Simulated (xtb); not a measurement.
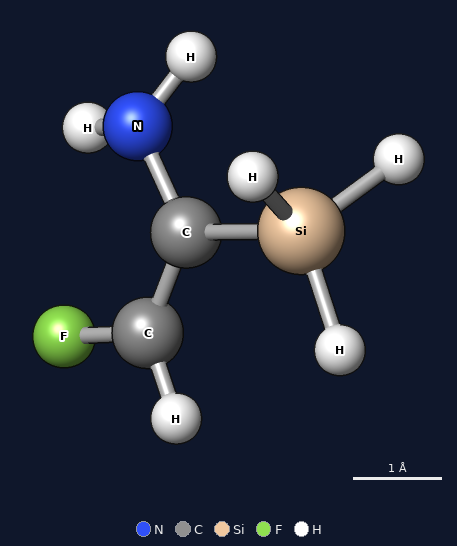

**Figure 1.** The starting structure (ball-and-stick view, seen at a tilt). Bond lengths as drawn: C–C 1.33 Å, C–F 1.36 Å, C–H 1.07 Å, C–N 1.39 Å, C–Si 1.89 Å, H–N 1.01 Å and H–Si 1.46 to 1.47 Å.

# Molecular dynamics of C2H6FNSi

C2H6FNSi, SMILES NC([SiH3])=CF, computed with GFN2-xTB (xtb 6.7.1).

The starting geometry was optimised with GFN2-xTB.

## The program's output
```
* xtb version 6.7.1
   ID    Z sym.   atoms
    1    7 N      1
    2    6 C      2, 4
    3   14 Si     3
    4    9 F      5
    5    1 H      6-11

           -------------------------------------------------
          |                Calculation Setup                |
           -------------------------------------------------

          program call               : xtb geom.xyz --chrg 0 -I xtb.inp --md --gfn 2
          coordinate file            : geom.xyz
          omp threads                :                     1

           -------------------------------------------------
          |                 G F N 2 - x T B                 |
           -------------------------------------------------

      * Hamiltonian:
        H0-scaling (s, p, d)           1.850000    2.230000    2.230000
        zeta-weighting                 0.500000
      * Dispersion:
        s8                             2.700000
        a1                             0.520000
        a2                             5.000000
        s9                             5.000000
      * Repulsion:
        kExp                           1.500000    1.000000
        rExp                           1.000000
      * Coulomb:
        alpha                          2.000000
        third order                    shell-resolved
        anisotropic                    true
        a3                             3.000000
        a5                             4.000000
        cn-shift                       1.200000
        cn-exp                         4.000000
        max-rad                        5.000000

          ...................................................
          :                      SETUP                      :
          :.................................................:
          :  # basis functions                  32          :
          :  # atomic orbitals                  31          :
          :  # shells                           17          :
          :  # electrons                        30          :
          :  max. iterations                   250          :
          :  Hamiltonian                  GFN2-xTB          :
          :  restarted?                      false          :
          :  GBSA solvation                  false          :
          :  PC potential                    false          :
          :  electronic temp.          300.0000000     K    :
          :  accuracy                    1.0000000          :
          :  -> integral cutoff          0.2500000E+02      :
          :  -> integral neglect         0.1000000E-07      :
          :  -> SCF convergence          0.1000000E-05 Eh   :
          :  -> wf. convergence          0.1000000E-03 e    :
          :  Broyden damping             0.4000000          :
          :  net charge                          0          :
          :  unpaired electrons                  0          :
          ...................................................

 iter      E             dE          RMSdq      gap      omega  full diag
   1    -16.7870623 -0.167871E+02  0.540E+00    3.51       0.0  T
   2    -16.8541854 -0.671231E-01  0.237E+00    3.48       1.0  T
   3    -16.8570248 -0.283943E-02  0.199E+00    3.79       1.0  T
   4    -16.8591625 -0.213770E-02  0.120E+00    3.83       1.0  T
   5    -16.8578585  0.130405E-02  0.635E-01    3.81       1.0  T
   6    -16.8593875 -0.152901E-02  0.269E-01    3.80       1.0  T
   7    -16.8595010 -0.113498E-03  0.886E-02    3.78       1.0  T
   8    -16.8595030 -0.200439E-05  0.285E-02    3.78       1.1  T
   9    -16.8595044 -0.142851E-05  0.770E-03    3.78       3.9  T
  10    -16.8595045 -0.900006E-07  0.270E-03    3.78      11.2  T
  11    -16.8595045 -0.192742E-07  0.514E-04    3.78      58.6  T
  12    -16.8595045 -0.575323E-09  0.103E-04    3.78     292.1  T

   *** convergence criteria satisfied after 12 iterations ***

         #    Occupation            Energy/Eh            Energy/eV
      -------------------------------------------------------------
         1        2.0000           -0.7925843             -21.5673
       ...           ...                  ...                  ...
         9        2.0000           -0.5004841             -13.6189
        10        2.0000           -0.4592060             -12.4956
        11        2.0000           -0.4463966             -12.1471
        12        2.0000           -0.4390748             -11.9478
        13        2.0000           -0.4349081             -11.8345
        14        2.0000           -0.4155450             -11.3076
        15        2.0000           -0.3587052              -9.7609 (HOMO)
        16                         -0.2198030              -5.9811 (LUMO)
        17                         -0.1912505              -5.2042
        18                         -0.1866505              -5.0790
        19                         -0.1651202              -4.4931
        20                         -0.0941004              -2.5606
       ...                                ...                  ...
        31                          0.6936895              18.8763
      -------------------------------------------------------------
                  HL-Gap            0.1389022 Eh            3.7797 eV
             Fermi-level           -0.2892541 Eh           -7.8710 eV

 SCC (total)                   0 d,  0 h,  0 min,  0.010 sec
 SCC setup                      ...        0 min,  0.000 sec (  1.174%)
 Dispersion                     ...        0 min,  0.000 sec (  0.626%)
 classical contributions        ...        0 min,  0.000 sec (  0.215%)
 integral evaluation            ...        0 min,  0.002 sec ( 16.615%)
 iterations                     ...        0 min,  0.005 sec ( 48.711%)
 molecular gradient             ...        0 min,  0.003 sec ( 30.305%)
 printout                       ...        0 min,  0.000 sec (  2.232%)

         :::::::::::::::::::::::::::::::::::::::::::::::::::::
         ::                     SUMMARY                     ::
         :::::::::::::::::::::::::::::::::::::::::::::::::::::
         :: total energy             -16.686248767012 Eh    ::
         :: gradient norm              0.000024287768 Eh/a0 ::
         :: HOMO-LUMO gap              3.779720559788 eV    ::
         ::.................................................::
         :: SCC energy               -16.859496949881 Eh    ::
         :: -> isotropic ES            0.031408422617 Eh    ::
         :: -> anisotropic ES          0.003724797169 Eh    ::
         :: -> anisotropic XC          0.003171934057 Eh    ::
         :: -> dispersion             -0.006343587032 Eh    ::
         :: repulsion energy           0.173248182869 Eh    ::
         :: add. restraining           0.000000000000 Eh    ::
         :: total charge              -0.000000000000 e     ::
         :::::::::::::::::::::::::::::::::::::::::::::::::::::

           -------------------------------------------------
          |                Property Printout                |
           -------------------------------------------------

    * Orbital Energies and Occupations

         #    Occupation            Energy/Eh            Energy/eV
      -------------------------------------------------------------
         1        2.0000           -0.7925843             -21.5673
       ...           ...                  ...                  ...
         3        2.0000           -0.6351772             -17.2841
         4        2.0000           -0.6078533             -16.5405
         5        2.0000           -0.5617156             -15.2851
         6        2.0000           -0.5364932             -14.5987
         7        2.0000           -0.5276333             -14.3576
         8        2.0000           -0.5085844             -13.8393
         9        2.0000           -0.5004841             -13.6189
        10        2.0000           -0.4592060             -12.4956
        11        2.0000           -0.4463966             -12.1471
        12        2.0000           -0.4390748             -11.9478
        13        2.0000           -0.4349081             -11.8345
        14        2.0000           -0.4155450             -11.3076
        15        2.0000           -0.3587052              -9.7609 (HOMO)
        16                         -0.2198030              -5.9811 (LUMO)
        17                         -0.1912505              -5.2042
        18                         -0.1866505              -5.0790
        19                         -0.1651202              -4.4931
        20                         -0.0941004              -2.5606
        21                         -0.0551632              -1.5011
        22                          0.0526206               1.4319
        23                          0.0912166               2.4821
        24                          0.1630955               4.4381
        25                          0.2161474               5.8817
        26                          0.2950188               8.0279
       ...                                ...                  ...
        31                          0.6936895              18.8763
      -------------------------------------------------------------
                  HL-Gap            0.1389022 Eh            3.7797 eV
             Fermi-level           -0.2892541 Eh           -7.8710 eV

     #   Z          covCN         q      C6AA      α(0)
     1   7 N        2.652    -0.275    27.108     7.733
     2   6 C        2.768    -0.058    29.431     8.885
     3  14 Si       3.670     0.440    98.857    19.053
     4   6 C        2.725     0.066    26.506     8.428
     5   9 F        0.785    -0.249    11.759     4.051
     6   1 H        0.860     0.167     1.294     1.782
     7   1 H        0.860     0.148     1.413     1.862
     8   1 H        0.919    -0.093     5.313     3.605
     9   1 H        0.918    -0.080     4.926     3.471
    10   1 H        0.917    -0.091     5.273     3.592
    11   1 H        0.926     0.027     2.625     2.534

 Mol. C6AA /au·bohr⁶  :       1564.540049
 Mol. C8AA /au·bohr⁸  :      46177.795340
 Mol. α(0) /au        :         64.994603

Wiberg/Mayer (AO) data.
largest (>0.10) Wiberg bond orders for each atom

 ---------------------------------------------------------------------------
     #   Z sym  total        # sym  WBO       # sym  WBO       # sym  WBO
 ---------------------------------------------------------------------------
     1   7 N    3.238 --     2 C    1.169     7 H    0.963     6 H    0.951
                             4 C    0.133
     2   6 C    3.946 --     4 C    1.760     1 N    1.169     3 Si   0.870
     3  14 Si   3.622 --     9 H    0.899     8 H    0.899    10 H    0.897
                             2 C    0.870
     4   6 C    3.848 --     2 C    1.760    11 H    0.969     5 F    0.934
                             1 N    0.133
     5   9 F    1.062 --     4 C    0.934
     6   1 H    0.972 --     1 N    0.951
     7   1 H    0.978 --     1 N    0.963
     8   1 H    0.991 --     3 Si   0.899
     9   1 H    0.994 --     3 Si   0.899
    10   1 H    0.992 --     3 Si   0.897
    11   1 H    0.999 --     4 C    0.969
 ---------------------------------------------------------------------------

Topologies differ in total number of bonds
Writing topology from bond orders to xtbtopo.mol

molecular dipole:
                 x           y           z       tot (Debye)
 q only:        1.158       0.086       0.324
   full:        0.962       0.213       0.063       2.509
molecular quadrupole (traceless):
                xx          xy          yy          xz          yz          zz
 q only:       -4.681      -0.213       4.743      -1.868      -0.413      -0.062
  q+dip:       -6.455       2.055       6.753      -1.988      -0.573      -0.298
   full:       -5.965       1.072       6.558      -1.936      -0.999      -0.592

           -------------------------------------------------
          | TOTAL ENERGY              -16.686248767012 Eh   |
          | GRADIENT NORM               0.000024287768 Eh/α |
          | HOMO-LUMO GAP               3.779720559788 eV   |
           -------------------------------------------------
           -------------------------------------------------
          |               Molecular Dynamics                |
           -------------------------------------------------
 trajectories on xtb.trj or xtb.trj.<n>

 MD time /ps        :    0.20
 dt /fs             :    1.00
 SCC accuracy       :    2.00
 temperature /K     :  300.00
 max steps          :   200
 block length (av.) :  5000
 dumpstep(trj) /fs  :   20.00    20
 dumpstep(coords)/fs: 1000.00  1000
 H atoms mass (amu) :     1
 # deg. of freedom  :    33
 SHAKE off
         time (ps)    <Epot>      Ekin   <T>   T     Etot       error
      0    0.00      0.00000   0.0827    0.    0.   -16.60360    0.0000
 average properties
 Epot               :  -16.564870151501520
 Epot (accurate SCC):  -16.647076994790748
 Ekin               :   4.0736647763642060E-002
 Etot               :  -16.524133503737879
 T                  :   779.61382319650102
 normal exit of md()

------------------------------------------------------------------------
------------------------------------------------------------------------
 total:
 *  cpu-time:     0 d,  0 h,  0 min,  1.493 sec
 * ratio c/w:     0.991 speedup
 SCF:
 *  cpu-time:     0 d,  0 h,  0 min,  0.010 sec
 * ratio c/w:     0.986 speedup
 MD:
 *  cpu-time:     0 d,  0 h,  0 min,  1.467 sec
 * ratio c/w:     0.991 speedup
```

## Standard error
```
normal termination of xtb
```

## Trajectory as extended XYZ (Å, eV, eV/Å), 10 frames, from step=0 to step=9
```
11
Properties=species:S:1:pos:R:3 step=0 time_fs=0.0 energy=-454.05596
N    -0.3916    1.4897    0.2309
C    -0.2860    0.1394   -0.0606
Si    1.3152   -0.7275    0.4337
C    -1.3030   -0.5516   -0.5748
F    -2.4744    0.0492   -0.9337
H    -1.1787    1.9606   -0.1929
H     0.4646    2.0175    0.1938
H     1.2307   -2.1399    0.0745
H     1.5290   -0.5497    1.8706
H     2.4143   -0.0761   -0.2911
H    -1.3200   -1.6117   -0.7504
11
Properties=species:S:1:pos:R:3 step=1 time_fs=20.0 energy=-452.88951
N    -0.5456    1.3191    0.1495
C    -0.2880    0.0265   -0.1213
Si    1.3724   -0.6900    0.4507
C    -1.3440   -0.6298   -0.5590
F    -2.4153    0.2384   -0.8960
H    -1.1558    1.9636   -0.3214
H     0.1263    1.8354    0.7835
H     1.0656   -2.0534    0.6967
H     1.9372   -0.0542    1.8456
H     2.4578   -0.2398   -0.7324
H    -1.2172   -1.6533   -0.9849
11
Properties=species:S:1:pos:R:3 step=2 time_fs=40.0 energy=-452.74258
N    -0.5024    1.3327    0.1993
C    -0.3567   -0.0544   -0.0235
Si    1.3962   -0.6726    0.4546
C    -1.3681   -0.6052   -0.7362
F    -2.3913    0.2433   -0.8902
H    -1.3612    1.7904   -0.1918
H     0.0091    2.1054    0.7833
H     1.6862   -2.0690    1.1751
H     1.8383    0.4276    1.4068
H     2.2122   -0.8971   -0.8942
H    -1.7859   -1.6560   -0.9548
11
Properties=species:S:1:pos:R:3 step=3 time_fs=60.0 energy=-452.72413
N    -0.4040    1.3143    0.2523
C    -0.3380   -0.0197    0.0633
Si    1.3716   -0.6675    0.4201
C    -1.2969   -0.5452   -0.6824
F    -2.5066    0.1790   -0.9940
H    -1.2988    1.8627    0.4249
H     0.3777    1.7162    0.9758
H     1.2782   -1.5656    1.6058
H     2.1065    0.4264    0.7620
H     1.9662   -0.9695   -0.7365
H    -1.4073   -1.5731   -1.1987
11
Properties=species:S:1:pos:R:3 step=4 time_fs=80.0 energy=-453.03638
N    -0.3275    1.4709    0.4376
C    -0.3563    0.1635   -0.0660
Si    1.3549   -0.6882    0.3722
C    -1.3411   -0.5365   -0.6332
F    -2.4966    0.0333   -1.0666
H    -1.3127    1.9106    0.5385
H     0.2062    1.4630    1.4514
H     1.1160   -1.3508    1.5682
H     2.4995    0.3105    0.6304
H     1.6327   -1.9560   -0.4209
H    -1.1620   -1.6285   -0.8444
11
Properties=species:S:1:pos:R:3 step=5 time_fs=100.0 energy=-452.62021
N    -0.3634    1.5519    0.5652
C    -0.2208    0.2677   -0.0481
Si    1.2616   -0.7641    0.3461
C    -1.2427   -0.4164   -0.6496
F    -2.4693   -0.1036   -1.0639
H    -1.2616    1.9611    0.1708
H    -0.0867    1.7345    1.6550
H     1.2695   -0.7559    1.8945
H     2.4846    0.1592   -0.1872
H     1.3000   -2.1083   -0.6292
H    -0.9315   -1.3372   -1.1039
11
Properties=species:S:1:pos:R:3 step=6 time_fs=120.0 energy=-452.72057
N    -0.4603    1.6174    0.5128
C    -0.3412    0.2640    0.1464
Si    1.2386   -0.7799    0.3153
C    -1.0454   -0.3560   -0.8493
F    -2.4175   -0.1267   -0.9891
H    -1.4134    2.0840    0.4395
H     0.1281    1.5671    1.4787
H     1.8172   -0.8934    1.7862
H     2.3348   -0.4195   -0.4554
H     0.8037   -2.1739    0.1066
H    -0.7980   -1.2252   -1.3145
11
Properties=species:S:1:pos:R:3 step=7 time_fs=140.0 energy=-453.07171
N    -0.5836    1.4695    0.5615
C    -0.2361    0.2996    0.0133
Si    1.2618   -0.7969    0.3499
C    -1.0846   -0.3609   -0.8043
F    -2.3775   -0.0291   -0.9992
H    -1.6164    1.5914    0.6060
H     0.2135    2.0255    1.1231
H     1.9211   -0.2507    1.4553
H     2.0299   -0.7762   -0.9022
H     0.7748   -2.0328    0.5426
H    -0.9266   -1.2928   -1.1878
11
Properties=species:S:1:pos:R:3 step=8 time_fs=160.0 energy=-453.04735
N    -0.6341    1.3312    0.6337
C    -0.2515    0.2848   -0.1478
Si    1.3274   -0.7684    0.3780
C    -1.2026   -0.4963   -0.7431
F    -2.3780    0.1284   -1.0335
H    -1.6175    1.5738    0.4443
H     0.0039    2.0157    1.1887
H     2.2018    0.2030    1.0908
H     2.0853   -1.2633   -0.9775
H     1.1925   -2.0398    1.3761
H    -0.9938   -1.2780   -1.4354
11
Properties=species:S:1:pos:R:3 step=9 time_fs=180.0 energy=-453.11581
N    -0.6497    1.1845    0.6612
C    -0.3160   -0.0385    0.0203
Si    1.3889   -0.6782    0.3792
C    -1.2031   -0.4502   -0.8932
F    -2.4270    0.2541   -1.0542
H    -1.2933    1.8651    0.2576
H     0.2883    1.7070    0.7720
H     2.4492    0.5200    0.4967
H     1.8331   -1.6258   -0.6334
H     1.0282   -1.3113    1.8884
H    -1.2308   -1.4800   -1.3356
```

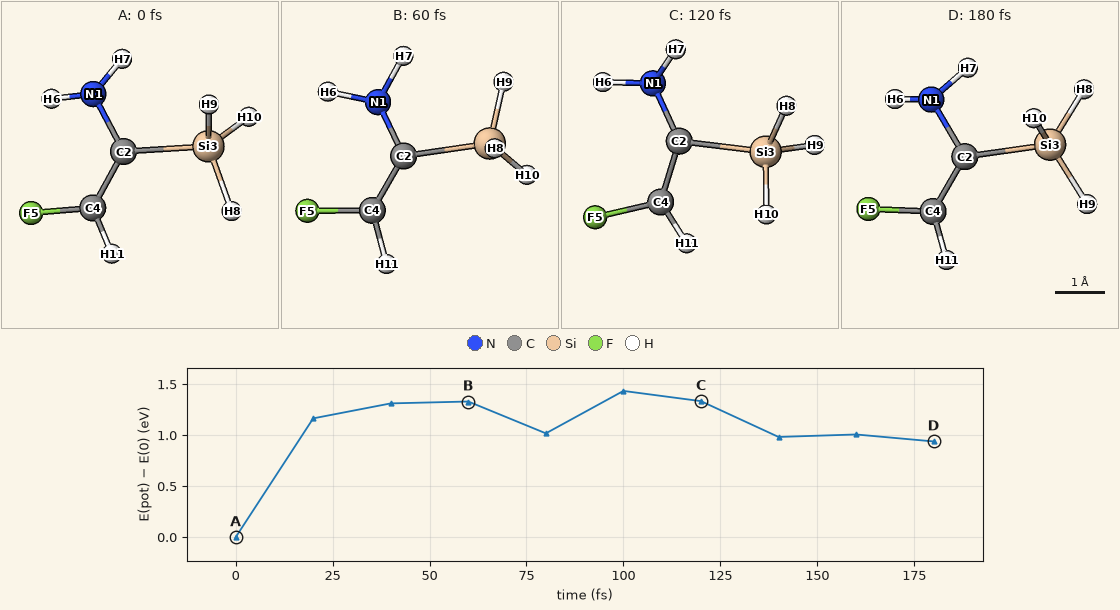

**Figure 2.** Frames of the molecular dynamics (ball-and-stick, seen at a tilt) above the curves, on which the letters mark them. The trajectory kept here has 10 frames over 180 fs. The potential energy ends 0.940 eV above its first value. After an unweighted best fit of the last frame on the first, the root-mean-square displacement is 1.38 Å, and H10 has moved furthest (2.56 Å).

This output came from the following input.

## Input (geom.xyz)
```
11

N     -0.39164400     1.48969300     0.23089300
C     -0.28596900     0.13942600    -0.06059100
Si     1.31517000    -0.72745900     0.43371600
C     -1.30301900    -0.55161000    -0.57477300
F     -2.47442300     0.04923900    -0.93369500
H     -1.17874100     1.96059200    -0.19286000
H      0.46459800     2.01752700     0.19376600
H      1.23069600    -2.13988300     0.07447300
H      1.52901600    -0.54973900     1.87061500
H      2.41427100    -0.07610000    -0.29109100
H     -1.31996700    -1.61168600    -0.75045300
```

## File xtb.inp
```
$md
   temp=300
   time=0.2
   step=1
   dump=20
   hmass=1
   shake=0
   nvt=false
$end
```

Run as:
```bash
xtb geom.xyz --chrg 0 -I xtb.inp --md --gfn 2 | tee run.log
```

## Summary

- outcome: finished
- trajectory: 10 frames kept, 180 fs
- electrons treated: 30
- potential energy (first step): −16.686249 hartree
- dispersion energy (first step): −0.006344 hartree
- basis functions (first step): 32
- hardware: 1 thread of Intel Xeon @ 2.70GHz, 189 GiB of memory available, shared host
- wall time: 1.6 s
- peak memory: 0.071 GiB

## Notes

Settings noted for this run: method = gfn2-xtb; task = md; geo = {"prev": "A"}; x = {"md_temperature": 300, "md_time": 0.2, "time_step": 1, "md_dump": 20, "hydrogen_mass": 1, "shake": 0, "nvt": "false"}. So short a trajectory is not equilibrated.
